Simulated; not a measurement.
# A two-dimensional sheet of Nb₂S₂N of the M2XT2-hcp type: a line through a two-coordinate scan

Aim: follow the energy of a two-dimensional sheet of Nb₂S₂N of the M2XT2-hcp type (5 atoms in the cell) along one coordinate, lattice constant a of the sheet (both vectors scaled alike), with the other held at thickness: height of S4 above S5, all heights scaled alike = 5.829 Å.

Computed with an electronic-structure code (DFT PBE+D3(BJ), scalar-relativistic, plane waves, PAW, unless a step's input says otherwise).

19 further runs of the same task are left out: 19 set aside as unsound or not needed.

### 1 Starting point

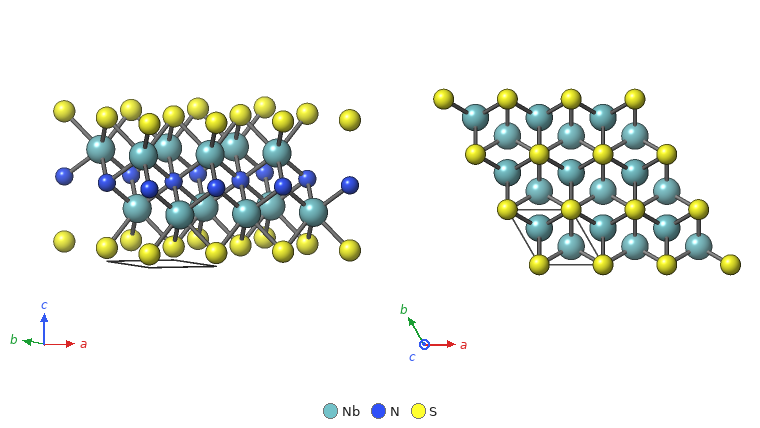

Start, viewed from the side (left, normal up) and from above (right); niobium teal, nitrogen blue, sulfur yellow; 3×3 surface cells (two deep in side views), with atoms on the cell's edges repeated; the outline under the slab is one cell, and the vacuum is left out.

As a file:

```cif
data_structure
_symmetry_space_group_name_H-M 'P-3m1'
_symmetry_Int_Tables_number 164
_cell_length_a 3.0060
_cell_length_b 3.0060
_cell_length_c 36.1122
_cell_angle_alpha 90.000
_cell_angle_beta 90.000
_cell_angle_gamma 120.000
_cell_volume 282.59
loop_
_atom_site_label
_atom_site_type_symbol
_atom_site_symmetry_multiplicity
_atom_site_Wyckoff_symbol
_atom_site_fract_x
_atom_site_fract_y
_atom_site_fract_z
_atom_site_occupancy
Nb1 Nb 2 d 0.33333 0.66667 0.03563 1
N1 N 1 a 0.00000 0.00000 0.00000 1
S1 S 2 c 0.00000 0.00000 0.08071 1
```

This is the geometry of the first run shown, built on a cell relaxed beforehand with the same method.

### 2 The scan

Atoms count from 1 in the order of the input.

The lattice constant and the thickness of a sheet are varied, nothing relaxed.

The axes are (1) lattice constant a of the sheet (both vectors scaled alike): 7 values from 3.006 to 3.256 Å; (2) thickness: height of S4 above S5, all heights scaled alike: 7 values from 5.624 to 6.241 Å.

Nothing else is relaxed. Points are written as (first, second).

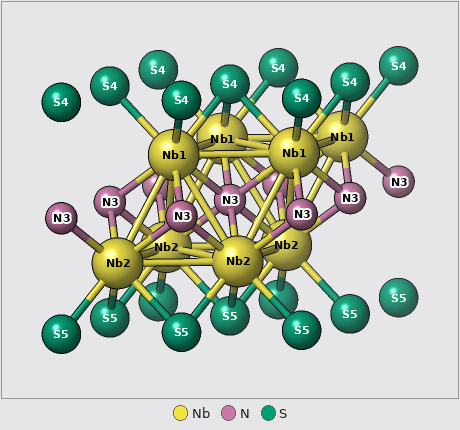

The geometry at (3.006 Å, 5.829 Å).

### 3 The run at (3.006 Å, 5.829 Å)

Along c the cell is not periodic, so the sheet has no images above or below.

Input file input.yaml:

```yaml
crystal:
  lattice:
    - [3.006, 0.0, 0.0]
    - [-1.503, 2.6032723638, 0.0]
    - [0.0, 0.0, 36.1122373112]
  atoms:
    - { symbol: Nb, position: [0.3333333333, 0.6666666667, 0.5063856985] }
    - { symbol: Nb, position: [0.6666666667, 0.3333333333, 0.4351234001] }
    - { symbol: "N", position: [0.0, 0.0, 0.4707545493] }
    - { symbol: S, position: [0.0, 0.0, 0.5514612631] }
    - { symbol: S, position: [0.0, 0.0, 0.3900478355] }
  periodic: [true, true, false]
basis:
  ecutwfc: 420
kpoints:
  mp_grid: { grid: [15, 15, 1] }
hamiltonian:
  xc: pbe
  dispersion: d3bj
scf:
  occupations: { method: gaussian, width: 0.1 }
output:
  forces: true
  stress: true
  eigenvalues: true
```

On the command line:

```bash
> dft run input.yaml --threads 1 --pin off --max-ram 3072MiB --backend cpu --events-out ev --progress --plain --runs-dir out
```

Standard output, cut to the lines that bear on the results:

```text
Warning: RAYON_NUM_THREADS=1 ignored (pool sized by the plan → 1); use --threads N
[...]
Pseudopotentials: kind: paw
Pseudopotential: Nb, paw, valence charge 13, recommended cutoff 420 eV (normal), Nb.paw
Pseudopotential: N, paw, valence charge 5, recommended cutoff 420 eV (normal), N.paw
Pseudopotential: S, paw, valence charge 6, recommended cutoff 420 eV (normal), S.paw
Functional definition: PBE
[...]
Crystal: 5 atoms, lattice volume = 282.594 Å³
Basis set: ecut = 420 eV, 5317 PW (Γ), exchange–correlation on 48×48×486 points (8 copies of the dense FFT grid, shifted against one another)
Bands: 27, of which v1, the nominal top of the filled ones, is band 22 counted from 1 (21 counted from 0)
Symmetry: 12 space group operations
Space group: P-3m1 (ITA 164), of the structure as read, at distance tolerance 6.6e-5 Å
k-points: 27 of 225
[...]
SCF iter   1: F=—  HF=-11299.543395 eV  |F-HF|=—  |Δ(HF+E_count)|=         —  Δρ=5.43e-3  dr2=3.15e-1  ethr=1.77e-3  ⟨swp⟩=14.2  Hψ=6152  notcnv=0
[...]
SCF iter   8: F=-11299.514903 eV  HF=-11299.514903 eV  |F-HF|=1.08e-7  |Δ(HF+E_count)|=   1.07e-6  Δρ=4.56e-6  dr2=3.22e-8  ethr=2.33e-10  ⟨swp⟩=20.3  Hψ=5816  notcnv=0
[...]
SCF converged after 8 iterations
Free energy (F): -11299.514903 eV
[...]
E sigma→0 (E₀):  -11299.510624 eV
Entropy (-TS):   -0.008558 eV (-1.712 meV/atom)
Fermi energy:    -5.619709 eV
[...]
--- Forces (eV/Å), atoms counted from 1 ---
  atom   1  Nb    -0.00000000     0.00000000    -0.08183498
  atom   2  Nb     0.00000000    -0.00000000     0.08183498
  atom   3  N     -0.00000000     0.00000000     0.00000000
  atom   4  S      0.00000000     0.00000000     1.45358638
  atom   5  S     -0.00000000    -0.00000000    -1.45358638
[...]
--- 2D stress c σ (N/m, compression-positive) ---
       21.386641       0.000000       0.000000
        0.000000      21.386641       0.000000
        0.000000       0.000000       0.000000
  P = ½ c Tr σ = 21.3866 N/m
--- Band table (eV; the first three rows and the last of 27) ---
[...]
```

It took 14 s on 1 thread of Intel Xeon Platinum 8375C at 2.90GHz (Ice Lake), shared host; peak memory 0.6 GiB.

Read from this run: work function 5.62 eV.

### 4 The run at (3.089 Å, 5.829 Å)

Changes to input.yaml since step 3:

```diff
@@ -2,4 +2,4 @@
   lattice:
-    - [3.006, 0.0, 0.0]
-    - [-1.503, 2.6032723638, 0.0]
+    - [3.089, 0.0, 0.0]
+    - [-1.5445, 2.6751524723, 0.0]
     - [0.0, 0.0, 36.1122373112]
```

On the command line:

```bash
> dft run input.yaml --threads 1 --pin off --max-ram 3072MiB --backend cpu --events-out ev --progress --plain --runs-dir out
```

Standard output, cut to the lines that bear on the results:

```text
Warning: RAYON_NUM_THREADS=1 ignored (pool sized by the plan → 1); use --threads N
[...]
[... 5 set-up lines as earlier in the session ...]
[...]
Crystal: 5 atoms, lattice volume = 298.415 Å³
Basis set: ecut = 420 eV, 5785 PW (Γ), exchange–correlation on 48×48×486 points (8 copies of the dense FFT grid, shifted against one another)
Bands: 27, of which v1, the nominal top of the filled ones, is band 22 counted from 1 (21 counted from 0)
[... 1 set-up line as earlier in the session ...]
Space group: P-3m1 (ITA 164), of the structure as read, at distance tolerance 6.7e-5 Å
k-points: 27 of 225
[...]
SCF iter   1: F=—  HF=-11299.925643 eV  |F-HF|=—  |Δ(HF+E_count)|=         —  Δρ=5.12e-3  dr2=2.67e-1  ethr=1.77e-3  ⟨swp⟩=13.9  Hψ=5842  notcnv=0
[...]
SCF iter   8: F=-11299.902111 eV  HF=-11299.902110 eV  |F-HF|=1.29e-7  |Δ(HF+E_count)|=   5.27e-7  Δρ=3.82e-6  dr2=3.73e-8  ethr=2.33e-10  ⟨swp⟩=19.1  Hψ=5597  notcnv=0
[...]
SCF converged after 8 iterations
Free energy (F): -11299.902111 eV
[...]
E sigma→0 (E₀):  -11299.896388 eV
Entropy (-TS):   -0.011444 eV (-2.289 meV/atom)
Fermi energy:    -5.639696 eV
[...]
--- Forces (eV/Å), atoms counted from 1 ---
  atom   1  Nb     0.00000000     0.00000000    -0.06802704
  atom   2  Nb     0.00000000    -0.00000000     0.06802704
  atom   3  N      0.00000000     0.00000000     0.00000000
  atom   4  S      0.00000000     0.00000000     0.84461131
  atom   5  S     -0.00000000    -0.00000000    -0.84461131
[...]
--- 2D stress c σ (N/m, compression-positive) ---
        7.554959       0.000000       0.000000
        0.000000       7.554959       0.000000
        0.000000       0.000000       0.000000
  P = ½ c Tr σ = 7.5550 N/m
--- Band table (eV; the first three rows and the last of 27) ---
[...]
```

Wall time 14 s (1 thread of Intel Xeon Platinum 8375C at 2.90GHz (Ice Lake), shared host); peak memory 0.61 GiB.

This gives work function 5.64 eV.

### 5 The run at (3.131 Å, 5.829 Å)

Changes to input.yaml since step 4:

```diff
@@ -2,4 +2,4 @@
   lattice:
-    - [3.089, 0.0, 0.0]
-    - [-1.5445, 2.6751524723, 0.0]
+    - [3.131, 0.0, 0.0]
+    - [-1.5655, 2.7115255392, 0.0]
     - [0.0, 0.0, 36.1122373112]
```

On the command line:

```bash
> dft run input.yaml --threads 1 --pin off --max-ram 3072MiB --backend cpu --events-out ev --progress --plain --runs-dir out
```

Standard output, cut to the lines that bear on the results:

```text
[...]
SCF converged after 8 iterations
Free energy (F): -11299.966955 eV
[...]
E sigma→0 (E₀):  -11299.959941 eV
Entropy (-TS):   -0.014026 eV (-2.805 meV/atom)
Fermi energy:    -5.649321 eV
[...]
--- Forces (eV/Å), atoms counted from 1 ---
  atom   1  Nb     0.00000000    -0.00000000    -0.07356278
  atom   2  Nb    -0.00000000     0.00000000     0.07356278
  atom   3  N     -0.00000000     0.00000000     0.00000000
  atom   4  S      0.00000000    -0.00000000     0.57402470
  atom   5  S     -0.00000000     0.00000000    -0.57402470
[...]
--- 2D stress c σ (N/m, compression-positive) ---
        1.770056       0.000000       0.000000
        0.000000       1.770056       0.000000
        0.000000       0.000000       0.000000
  P = ½ c Tr σ = 1.7701 N/m
--- Band table (eV; the first three rows and the last of 27) ---
[...]
```

It took 16 s on 1 thread of Intel Xeon Platinum 8375C at 2.90GHz (Ice Lake), shared host; peak memory 0.62 GiB.

From the log: work function 5.65 eV.

### 6 The run at (3.172 Å, 5.829 Å)

Changes to input.yaml since step 5:

```diff
@@ -2,4 +2,4 @@
   lattice:
-    - [3.131, 0.0, 0.0]
-    - [-1.5655, 2.7115255392, 0.0]
+    - [3.172, 0.0, 0.0]
+    - [-1.586, 2.7470325808, 0.0]
     - [0.0, 0.0, 36.1122373112]
```

On the command line:

```bash
> dft run input.yaml --threads 1 --pin off --max-ram 3072MiB --backend cpu --events-out ev --progress --plain --runs-dir out
```

Standard output, cut to the lines that bear on the results:

```text
Warning: RAYON_NUM_THREADS=1 ignored (pool sized by the plan → 1); use --threads N
[...]
[... 5 set-up lines as earlier in the session ...]
[...]
Crystal: 5 atoms, lattice volume = 314.667 Å³
Basis set: ecut = 420 eV, 6133 PW (Γ), exchange–correlation on 48×48×486 points (8 copies of the dense FFT grid, shifted against one another)
Bands: 27, of which v1, the nominal top of the filled ones, is band 22 counted from 1 (21 counted from 0)
[... 1 set-up line as earlier in the session ...]
Space group: P-3m1 (ITA 164), of the structure as read, at distance tolerance 6.8e-5 Å
k-points: 27 of 225
[...]
SCF iter   1: F=—  HF=-11299.973305 eV  |F-HF|=—  |Δ(HF+E_count)|=         —  Δρ=4.75e-3  dr2=1.98e-1  ethr=1.77e-3  ⟨swp⟩=13.9  Hψ=5693  notcnv=0
[...]
SCF iter   8: F=-11299.956297 eV  HF=-11299.956297 eV  |F-HF|=1.76e-7  |Δ(HF+E_count)|=   9.45e-7  Δρ=2.22e-6  dr2=1.40e-8  ethr=2.33e-10  ⟨swp⟩=17.4  Hψ=4864  notcnv=0
[...]
SCF converged after 8 iterations
Free energy (F): -11299.956297 eV
[...]
E sigma→0 (E₀):  -11299.947889 eV
Entropy (-TS):   -0.016815 eV (-3.363 meV/atom)
Fermi energy:    -5.656925 eV
[...]
--- Forces (eV/Å), atoms counted from 1 ---
  atom   1  Nb    -0.00000000     0.00000000    -0.08898525
  atom   2  Nb    -0.00000000    -0.00000000     0.08898525
  atom   3  N     -0.00000000    -0.00000000     0.00000000
  atom   4  S      0.00000000     0.00000000     0.32957716
  atom   5  S     -0.00000000    -0.00000000    -0.32957716
[...]
--- 2D stress c σ (N/m, compression-positive) ---
       -3.172548      -0.000000      -0.000000
        0.000000      -3.172548       0.000000
        0.000000       0.000000       0.000000
  P = ½ c Tr σ = -3.1725 N/m
--- Band table (eV; the first three rows and the last of 27) ---
[...]
```

It took 15 s on 1 thread of Intel Xeon Platinum 8375C at 2.90GHz (Ice Lake), shared host; peak memory 0.62 GiB.

From the log: work function 5.66 eV.

### 7 The run at (3.214 Å, 5.829 Å)

Changes to input.yaml since step 6:

```diff
@@ -2,4 +2,4 @@
   lattice:
-    - [3.172, 0.0, 0.0]
-    - [-1.586, 2.7470325808, 0.0]
+    - [3.214, 0.0, 0.0]
+    - [-1.607, 2.7834056478, 0.0]
     - [0.0, 0.0, 36.1122373112]
```

On the command line:

```bash
> dft run input.yaml --threads 1 --pin off --max-ram 3072MiB --backend cpu --events-out ev --progress --plain --runs-dir out
```

Standard output, cut to the lines that bear on the results:

```text
[...]
SCF converged after 7 iterations
Free energy (F): -11299.877476 eV
[...]
E sigma→0 (E₀):  -11299.867761 eV
Entropy (-TS):   -0.019429 eV (-3.886 meV/atom)
Fermi energy:    -5.660346 eV
[...]
--- Forces (eV/Å), atoms counted from 1 ---
  atom   1  Nb     0.00000000     0.00000000    -0.10652848
  atom   2  Nb     0.00000000    -0.00000000     0.10652848
  atom   3  N     -0.00000000    -0.00000000     0.00000000
  atom   4  S      0.00000000     0.00000000     0.09460397
  atom   5  S      0.00000000    -0.00000000    -0.09460397
[...]
--- 2D stress c σ (N/m, compression-positive) ---
       -7.591554       0.000000       0.000000
        0.000000      -7.591554       0.000000
        0.000000       0.000000       0.000000
  P = ½ c Tr σ = -7.5916 N/m
--- Band table (eV; the first three rows and the last of 27) ---
[...]
```

Wall time 15 s (1 thread of Intel Xeon Platinum 8375C at 2.90GHz (Ice Lake), shared host); peak memory 0.63 GiB.

This gives work function 5.66 eV.

### 8 Grid point (3.256 Å, 5.829 Å)

Changes to input.yaml since step 7:

```diff
@@ -2,4 +2,4 @@
   lattice:
-    - [3.214, 0.0, 0.0]
-    - [-1.607, 2.7834056478, 0.0]
+    - [3.256, 0.0, 0.0]
+    - [-1.628, 2.8197787147, 0.0]
     - [0.0, 0.0, 36.1122373112]
@@ -25 +25,5 @@
   eigenvalues: true
+  write_density: true
+  write_potential: true
+  elf: true
+  volumetric_format: npy
```

On the command line:

```bash
> dft run input.yaml --threads 1 --pin off --max-ram 3072MiB --backend cpu --events-out ev --progress --plain --runs-dir out
```

Standard output, cut to the lines that bear on the results:

```text
Warning: RAYON_NUM_THREADS=1 ignored (pool sized by the plan → 1); use --threads N
[...]
[... 5 set-up lines as earlier in the session ...]
[...]
Crystal: 5 atoms, lattice volume = 331.554 Å³
Basis set: ecut = 420 eV, 6577 PW (Γ), exchange–correlation on 48×48×486 points (8 copies of the dense FFT grid, shifted against one another)
Bands: 27, of which v1, the nominal top of the filled ones, is band 22 counted from 1 (21 counted from 0)
[... 1 set-up line as earlier in the session ...]
Space group: P-3m1 (ITA 164), of the structure as read, at distance tolerance 6.9e-5 Å
k-points: 27 of 225
[...]
SCF iter   1: F=—  HF=-11299.746859 eV  |F-HF|=—  |Δ(HF+E_count)|=         —  Δρ=4.34e-3  dr2=1.29e-1  ethr=1.77e-3  ⟨swp⟩=13.8  Hψ=5641  notcnv=0
[...]
SCF iter   7: F=-11299.736961 eV  HF=-11299.736960 eV  |F-HF|=4.78e-7  |Δ(HF+E_count)|=   6.88e-7  Δρ=4.72e-6  dr2=5.26e-8  ethr=2.33e-10  ⟨swp⟩=23.9  Hψ=9977  notcnv=0
[...]
WARN: The input density's exchange-correlation potential varies sharply where the density is thin. Do not read a vacuum level from v_tot or v_xc, or from such a field of the output density. On a cell that repeats whose density bears no net charge and no dipole along the vacuum's axis use [...]
SCF converged after 7 iterations
Free energy (F): -11299.736961 eV
[...]
E sigma→0 (E₀):  -11299.726070 eV
Entropy (-TS):   -0.021782 eV (-4.356 meV/atom)
Fermi energy:    -5.658871 eV
[...]
--- Forces (eV/Å), atoms counted from 1 ---
  atom   1  Nb    -0.00000000     0.00000000    -0.11378112
  atom   2  Nb     0.00000000    -0.00000000     0.11378112
  atom   3  N      0.00000000    -0.00000000     0.00000000
  atom   4  S      0.00000000     0.00000000    -0.12722471
  atom   5  S      0.00000000    -0.00000000     0.12722471
[...]
--- 2D stress c σ (N/m, compression-positive) ---
      -11.446180       0.000000       0.000000
        0.000000     -11.446180       0.000000
        0.000000       0.000000       0.000000
  P = ½ c Tr σ = -11.4462 N/m
--- Band table (eV; the first three rows and the last of 27) ---
[...]
```

It took 19 s on 1 thread of Intel Xeon Platinum 8375C at 2.90GHz (Ice Lake), shared host; peak memory 0.62 GiB.

This gives work function 5.66 eV.

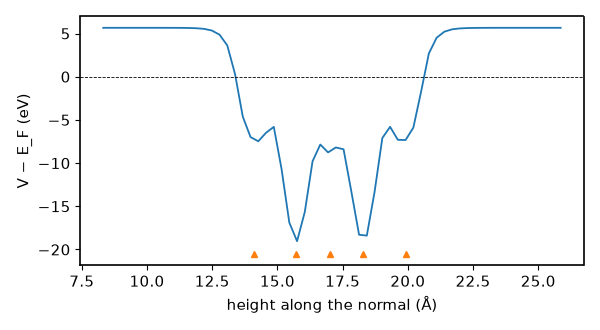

Plane-averaged electrostatic potential energy of an electron across the slab, counted from the Fermi level; triangles mark the atomic planes. The flat parts are the vacuum levels.

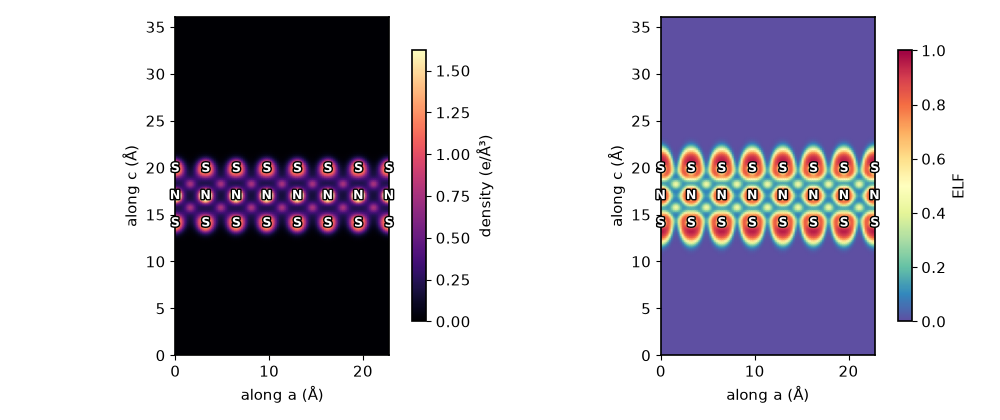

Density (left) and ELF (right) in a lattice plane of the grid's cell (edges 3.26 and 36.11 Å, at 0.000 of the third edge), which holds N and S. Only atoms in the plane are labelled; the density scale stops at 1.62 e/Å³. Both are smooth fields of the valence electrons: close to the nuclei they are not physical.

Maxima of ELF outside the ion cores: 0.95 beside S, off the lines to its neighbours, 0.9 Å from S; 0.86 on the S–Nb line, 0.9 Å from S; 0.81 in the shell around N, 0.7 Å from N.

### 9 Results

```
lattice constant a of the sheet (both vectors scaled alike) (Å)  step  energy (meV/atom)  slope (meV/atom per Å)
                                                          3.006     3                 90                   −1390
                                                          3.047     –                 43                    −931
                                                          3.089     4                 13                    −505
                                                          3.131     5                  0                    −120
                                                          3.172     6                2.1                     218
                                                          3.214     7                 18                     528
                                                          3.256     8                 46                     806
```

Energies count from the lowest point of the line. Rows without a step come from runs not printed here or follow by symmetry. Slopes come from the forces (and the stress, where the cell changes), not from differences of energies.

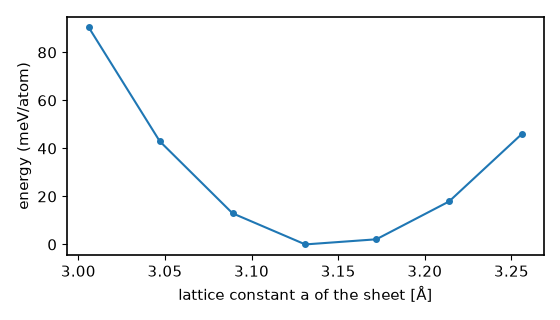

Energy along the line.

The lowest point of the line is at 3.131 Å. A fit to energies and slopes at the lowest point and its two neighbours puts the minimum at 3.1450 Å, with a curvature of about 8400 meV/atom per Å². The highest point computed, at 3.006 Å, lies 90 meV/atom above the lowest. This is one cut through a surface in two coordinates; the map's lowest point lies off it. The final runs have no spin polarisation, so no magnetic state was tried and one may lie lower.
